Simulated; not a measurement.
# Dielectric response of BaO (110) films, part 5 of 5

How well do thin rocksalt BaO (110) films screen a perpendicular field?

Plane-wave DFT, PBE, built-in PAW (the session's first sound run).

So far. Step 26 (The bulk crystal): The gap is 2.04 eV. Step 27 (Band edges against the vacuum, levels PBE): The program warns that the averaged potential varies by 0.35 eV in the slab's middle, which these edges carry as an error.

## 28. The bulk with HSE06, k-mesh 6×6×6

This step: plane-wave DFT, HSE06, built-in PAW.

System of this step: rocksalt BaO. The structure is cubic, space group Fm-3m (No. 225). Conventional cell: a = 5.540 Å, b = 5.540 Å, c = 5.540 Å, α = 90.00°, β = 90.00°, γ = 90.00°. Nearest to Ba lie 6 O at 2.77 Å. Nearest to O lie 6 Ba at 2.77 Å. Farther neighbours and most contacts between anions are not listed.

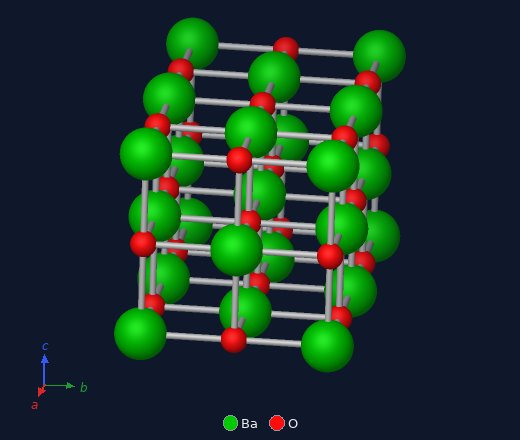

The cell of this step (barium green, oxygen red). 2×1×1 conventional cells are drawn. Some periodic images of atoms are drawn too.

A hybrid functional removes part of the gap error, and is affordable in the small bulk cell.

Contents of input.yaml:

```yaml
crystal:
  lattice:
    - [0.0, 2.77, 2.77]
    - [2.77, 0.0, 2.77]
    - [2.77, 2.77, 0.0]
  atoms:
    - { symbol: Ba, position: [0.0, 0.0, 0.0] }
    - { symbol: O, position: [0.5, 0.5, 0.5] }
kpoints:
  mp_grid: { grid: [6, 6, 6] }
hamiltonian:
  xc: hse06
scf:
  occupations: { method: fixed }
  convergence: { dr2_threshold: 1.0e-08 }
output:
  eigenvalues: true
checkpoint:
  write: bulk-hse.run
  compress: false
  write_wavefunctions: false
```

Run with:

```console
$ dft run input.yaml --threads 8 --pin off --max-ram 12288MiB --backend cpu --events-out ev --progress --plain --runs-dir out
```

Numbers of over 12 decimals in the logs are rounded to 6 here.

Output:

```text
[...]
davidson cushion auto → on  (no smearing: the cushion is to keep the highest requested band from converging to the state above it; pin scf.eigensolver.cushion to override)
Crystal: 2 atoms, lattice volume = 42.508 Å³
Basis set: ecut = 420 eV, 869 PW (Γ)
Bands: 12, of which v1, the nominal top of the filled ones, is band 8 counted from 1 (7 counted from 0)
Symmetry: 48 space group operations
[...]
k-points: 16 of 216
[...]
SCF iter   1: F=—  HF=-6519.542286 eV  |F-HF|=—  |Δ(HF+E_count)|=         —  Δρ=1.02e-3  dr2=4.38e-4  ethr=1.77e-3  ⟨swp⟩=12.2  Hψ=1292  notcnv=0
[...]
SCF iter   3: F=-6519.543238 eV  HF=-6519.543188 eV  |F-HF|=5.03e-5  |Δ(HF+E_count)|=   5.28e-5  Δρ=2.65e-4  dr2=1.93e-5  ethr=1.06e-7  ⟨swp⟩=5.5  Hψ=1264  notcnv=0  defer=12
SCF 1 stopped early in 3 iterations: F = -6519.543238 eV  dr2 = 1.93e-5
[...]
Exchange kernel: α = 0.2500, screened, ω = 0.2079 Å⁻¹, Wigner–Seitz truncation, v(0) = 1046.5297 eV·Å³, q-mesh 6×6×6, nearest image of the exchange supercell L = 23.50 Å, pair-density grid 18×18×18, without the augmentation charges, whose exchange is taken in its separable form by FFT convolution over the k-point mesh (sized by the pseudopotential files, 24×24×24 at the most), smooth part of the exact exchange by density-matrix convolution
Frozen-core exchange: fock
SCF iter   1: F=—  HF=-6524.122601 eV  |F-HF|=—  |Δ(HF+E_count)|=         —  Δρ=8.18e-3  dr2=5.48e-2  ethr=1.20e-6  ⟨swp⟩=11.2  Hψ=1351  notcnv=0
[...]
SCF iter   6: F=-6524.112694 eV  HF=-6524.112695 eV  |F-HF|=3.57e-7  |Δ(HF+E_count)|=   4.32e-5  Δρ=7.28e-5  dr2=1.52e-6  ethr=4.37e-8  ⟨swp⟩=5.4  Hψ=789  notcnv=0  defer=4
SCF 2 stopped early in 6 iterations: F = -6524.112694 eV  dr2 = 1.52e-6
[...]
hybrid outer 1: dexx = +6.183e-3 eV, tail = 1.30e-5 eV
[...]
Frozen-core exchange: fock
SCF iter   1: F=—  HF=-6524.112638 eV  |F-HF|=—  |Δ(HF+E_count)|=         —  Δρ=7.95e-5  dr2=2.43e-6  ethr=4.07e-7  ⟨swp⟩=4.9  Hψ=534  notcnv=0
[...]
SCF iter   2: F=—  HF=-6524.112638 eV  |F-HF|=—  |Δ(HF+E_count)|=   1.99e-7  Δρ=1.39e-5  dr2=4.37e-8  ethr=1.45e-10  ⟨swp⟩=5.1  Hψ=1367  notcnv=0  defer=1
eigensolver tolerance schedule calibrated: the retry pair's looser diagonalisation under-reported the residual by θ = 0.28 (0.14/decade); ethr = c·dr2/N_el runs at the constant in force after the calibration composes with the one it found (an armed cap, an earlier calibration), c = 5.0e-2
SCF iter   3: F=—  HF=-6524.112638 eV  |F-HF|=—  |Δ(HF+E_count)|=   1.45e-7  Δρ=6.91e-6  dr2=1.14e-8  ethr=1.02e-10  ⟨swp⟩=5.8  Hψ=802  notcnv=0  defer=6
SCF iter   4: F=-6524.112638 eV  HF=-6524.112638 eV  |F-HF|=2.41e-10  |Δ(HF+E_count)|=   5.16e-9  Δρ=1.56e-6  dr2=5.23e-10  ethr=3.46e-11  ⟨swp⟩=3.6  Hψ=596  notcnv=0  defer=2
SCF 3 converged in 4 iterations: F = -6524.112638 eV  dr2 = 5.23e-10
hybrid outer 2: dexx = +1.523e-7 eV, tail = 3.58e-9 eV, Δε = 1.60e-3 eV (about 3.72e-5 eV left of the loop's levels)
hybrid SCF converged: 2 outer / 10 inner (+3 warm-up), last move |dexx| = 1.52e-7 eV, tail = 3.58e-9 eV
[...]
Free energy (F): -6524.112638 eV
Frozen-core exchange: fock
[...]
Internal energy: -6524.112638 eV  (E = F + TS)
E sigma→0 (E₀):  -6524.112638 eV
Fermi energy:    7.633375 eV
[...]
--- Band table (eV; the first three rows and the last of 16) ---
  k-point 0: bands = [... 4 lower, -3.1053, 7.1393, 7.1393, 7.1393, 12.5622, 13.8001, 13.8001, 13.8001]
  k-point 1: bands = [... 4 lower, -3.1338, 6.6473, 6.8281, 6.8281, 13.3981, 13.7724, 14.2928, 14.2928]
  k-point 2: bands = [... 4 lower, -3.1892, 5.8876, 6.2857, 6.2857, 13.6207, 15.5347, 15.5347, 15.8808]
  k-point 15: bands = [... 4 lower, -3.3321, 6.4588, 7.3590, 7.5045, 12.2318, 15.1853, 15.8735, 18.7897]
```

Elapsed: 3.7 s, on 8 threads of Arm Neoverse V1, shared host; peak memory 1.4 GiB; 21 s of CPU time.

Numbers from this step:

```
gap on the k-mesh : 3.315 eV
```

The gap is 3.31 eV.

## 29. Band edges against the vacuum, levels HSE06

This step: plane-wave DFT, PBE, built-in PAW; band edges against the vacuum, bulk levels by HSE06.

System of this step: BaO (110), 12 units. The cell holds 24 atoms: 12 Ba and 12 O. Cell: a = 3.917 Å, b = 5.540 Å, c = 39.546 Å, α = 90.0°, β = 90.0°, γ = 90.0°. It derives from BaO (rocksalt BaO). Vacuum lies along c.

The same line-up with the hybrid's levels.

Contents of align.yaml:

```yaml
surface:
  bulk: { run: bulk.run, levels_from: { run: bulk-hse.run } }
  slab: { run: end12.run, axis: 3 }
  face: plus
  period: 1.95869
```

Run with:

```console
$ dft align-bands align.yaml -- --threads 8 --pin off
```

Output:

```text
plus face
ionisation energy 3.667 eV
electron affinity 0.352 eV
  bulk: levels by hse06 on the potential of pbe; from 18.79 to 20.75 Å its average varies by 0.3502 eV and climbs by -0.0000; the bulk's density to 1.75 % (its layers are strained against the bulk's: take a thicker slab or side, or run the bulk at their strain)
  vacuum: slopes by 0.0000 eV/Å; line-up 6.4849 eV
  of the bulk's run: of the levels' run: its band edges are its mesh's, and a band can turn off it. A run with kpoints.band_path: { path: [VBM, CBM], npoints: 1 } finds the zone's; its band edges are of a coarser mesh than the slab's or the interface's, whose density can shift them: a run under levels_from is taken as it is
[...]
```

The job ended after 0.08 s (8 threads).

This step gave:

```
ionisation energy : 3.667 eV
electron affinity : 0.3522 eV
```

Check by hand: ionisation energy less affinity, 3.67 − (0.35) = 3.31 eV, is the bulk gap at this level.

The program warns that the averaged potential varies by 0.35 eV in the slab's middle, which these edges carry as an error.

## 30. Varying the input

This step: plane-wave DFT, PBE, built-in PAW.

System of this step: BaO (110), 5 units. The cell holds 10 atoms: 5 Ba and 5 O. Cell: a = 3.917 Å, b = 5.540 Å, c = 25.835 Å, α = 90.0°, β = 90.0°, γ = 90.0°. It derives from BaO (rocksalt BaO). Vacuum lies along c. The cell carries charge −1.

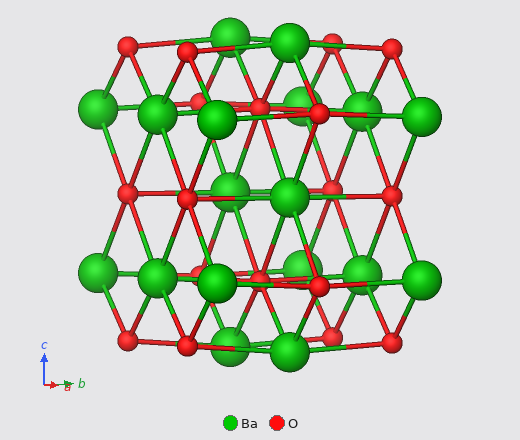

The cell of this step (barium green, oxygen red). 2×1×1 cells are drawn. Some periodic images of atoms are drawn too.

A run with a changed input: it repeats the earlier run at 0.05 V/Å, 5 units with total_charge to -1 and scf.mixing.preconditioner to local_kerker.

Contents of input.yaml:

```yaml
crystal:
  lattice:
    - [3.91737157, 0.0, 0.0]
    - [0.0, 5.54, 0.0]
    - [0.0, 0.0, 25.8347431355]
  atoms:
    - { symbol: Ba, position: [0.5, 0.5, 0.3500243649] }
    - { symbol: O, position: [0.5, 0.0, 0.3574672427] }
    - { symbol: Ba, position: [0.0, 0.0, 0.4206558615] }
    - { symbol: O, position: [0.0, 0.5, 0.4161516178] }
    - { symbol: Ba, position: [0.5, 0.5, 0.5000000227] }
    - { symbol: O, position: [0.5, 0.0, 0.500000003] }
    - { symbol: Ba, position: [0.0, 0.0, 0.5793441362] }
    - { symbol: O, position: [0.0, 0.5, 0.5838483688] }
    - { symbol: Ba, position: [0.5, 0.5, 0.6499756306] }
    - { symbol: O, position: [0.5, 0.0, 0.6425327519] }
kpoints:
  mp_grid: { grid: [8, 6, 1] }
hamiltonian:
  xc: pbe
scf:
  occupations: { method: fixed }
  convergence: { dr2_threshold: 1.0e-10 }
  mixing: { preconditioner: local_kerker }
efield:
  axis: 3
  dipole_correction: true
  ramp_position: 0.97
  ramp_width: 0.06
  amplitude: 0.05
output:
  write_potential: true
  write_density: true
  volumetric_format: npy
total_charge: -1
```

Run with:

```console
$ dft run input.yaml --threads 8 --pin off --max-ram 12288MiB --backend cpu --events-out ev --progress --plain --runs-dir out
```

Output:

```text
Error: efield: with total_charge ≠ 0 without external_charges — the saw-weighted dipole of a charged cell depends on the ramp position (the isolated-slab reference a dipole correction restores does not exist for a charged slab), so the field energy is ill-defined under the jellium convention; neutralise the cell or drop the efield: block, which crystal.periodic lets a charged slab do
```

The job ended after 0.02 s (8 threads; peak memory 0.032 GiB).

The input was rejected at the start.

The program's message: “Error: efield: with total_charge ≠ 0 without external_charges — the saw-weighted dipole of a charged cell depends on the ramp position (the isolated-slab reference a dipole correction restores does no …”

## 31. Varying the input

Another changed input: it repeats the earlier run at 0.05 V/Å, 5 units with kpoints.mp_grid.grid from [8, 6, 1] to [5, 4, 1], scf.initial_density.chi_scale to 0.1 and scf.mixing.preconditioner to kerker.

Changes to input.yaml since step 30:

```diff
@@ -17,3 +17,3 @@
 kpoints:
-  mp_grid: { grid: [8, 6, 1] }
+  mp_grid: { grid: [5, 4, 1] }
 hamiltonian:
@@ -23,3 +23,4 @@
   convergence: { dr2_threshold: 1.0e-10 }
-  mixing: { preconditioner: local_kerker }
+  initial_density: { chi_scale: 0.1 }
+  mixing: { preconditioner: kerker }
 efield:
@@ -34,2 +35 @@
   volumetric_format: npy
-total_charge: -1
```

Output:

```text
[...]
Crystal: 10 atoms, lattice volume = 560.672 Å³
Basis set: ecut = 420 eV, 10997 PW (Γ)
Bands: 50, of which v1, the nominal top of the filled ones, is band 40 counted from 1 (39 counted from 0)
Symmetry: 4 space group operations
k-points: 9 of 20
[...]
SCF iter   1: F=—  HF=-32599.762110 eV  |F-HF|=—  |Δ(HF+E_count)|=         —  Δρ=5.54e-2  dr2=1.94e1  ethr=3.10e-3  p=0.000 e·Å  D=1.52e-7 V/Å  ΔV_dip=-0.00 eV  dr2_dipole=1.61e-2  V_vac-E_F(+/−)=7.06/5.88 eV  ⟨swp⟩=7.9  Hψ=2356  notcnv=0  defer=71
[...]
SCF iter  57: F=-32595.591149 eV  HF=-32595.591149 eV  |F-HF|=5.82e-11  |Δ(HF+E_count)|=  1.46e-11  Δρ=8.21e-8  dr2=6.12e-11  ethr=1.00e-12  p=0.052 e·Å  D=1.68e-2 V/Å  ΔV_dip=-0.43 eV  dr2_dipole=9.47e-12  V_vac-E_F(+/−)=2.98/2.23 eV  ⟨swp⟩=7.4  Hψ=1482  notcnv=0
SCF 1 converged in 57 iterations: F = -32595.591149 eV  dr2 = 6.12e-11
[...]
SCF converged after 57 iterations
[...]
an eigenvalue changed by more than its tolerance at an iteration that met the thresholds in force, so the SCF went on 2 times, its first undamped step at iteration 55: the last check found none over its tolerance
Free energy (F): -32595.591149 eV
[...]
Internal energy: -32595.591149 eV  (E = F + TS)
E sigma→0 (E₀):  -32595.591149 eV
Fermi energy:    1.785599 eV
Dipole field:    D = 0.016771 V/Å  (p = 0.051965 e·Å, saw-weighted, corrected)
Work function:   not extracted (applied field tilts the vacuum); planar V_es + V_field profile in the machine report
[...]
--- Band table (eV; the first three rows and the last of 9) ---
  k-point 0: bands = [... 36 lower, 1.3757, 1.4505, 1.5321, 1.7210, 3.1261, 3.3813, 3.5736, 4.3606, ... 6 higher]
  k-point 1: bands = [... 36 lower, 1.0015, 1.2662, 1.3615, 1.6717, 3.3797, 3.6189, 3.6902, 4.6253, ... 6 higher]
  k-point 2: bands = [... 36 lower, 0.7256, 1.2142, 1.2840, 1.6243, 3.7527, 3.8194, 3.9918, 4.8059, ... 6 higher]
  k-point 8: bands = [... 36 lower, 1.2446, 1.3092, 1.5716, 1.6445, 4.8098, 4.9599, 5.4132, 5.4872, ... 6 higher]
```

It took 17 s on 8 threads; peak memory 1.3 GiB; 2 min of CPU time.

```csv
quantity,this run,earlier run,difference
dipole along the normal (e·Å),0.05197,0.05202,-5.5e-5
gap on the k-mesh (eV),1.341,1.313,0.028
```

What moves beyond 0.01 in its unit (for the dipole 0.5 % and 5e-5 e·Å): gap on the k-mesh (+0.0277 eV).

The change shows in the results, which are not taken further.

## 32. What came out

| Item | Value |
| --- | --- |
| electronic ε from the thickness series | 3.95 |
| static ε from the thickness series | 13.8 |
| local electronic ε, middle of 12 units | 3.93 |
| ionisation energy, levels by PBE | 2.72 eV |
| electron affinity, levels by PBE | 0.677 eV |
| ionisation energy, levels by HSE06 | 3.67 eV |
| electron affinity, levels by HSE06 | 0.352 eV |

**Reading.** The films give an electronic ε of 3.95 and a static ε of 13.8. The slope of the series and the field inside the thickest film give 3.95 and 3.93, in agreement. Ions raise ε from 3.95 to 13.8. The static value rests on two thicknesses alone. The field inside the thickest relaxed film gives 22.5 instead, so the static ε is not settled: the relaxed surfaces still change with thickness. HSE06 levels deepen the valence edge by 0.95 eV on the same PBE surface dipole. The alignment warns that the averaged potential still varies by 0.35 eV in the slab's middle, which the band edges carry as an error. The in-plane lattice constants are held at typed bulk values. Semilocal functionals tend to overestimate the electronic ε a little.

[Logs are printed without paths, hosts, clocks, repeated set-up lines and the standing remarks that a program may print on its own settings, such as how far it seeks lower states.]

[Hosts, paths, dates, database ids (printed as entryN), source tags and the programs' standing remarks are cut or masked in the printed files.]

[Maps of the electrostatic potential energy from the program leave out the sawtooth potential of an applied field or a dipole correction, so their vacuum need not be flat; planar profiles and work functions include it.]
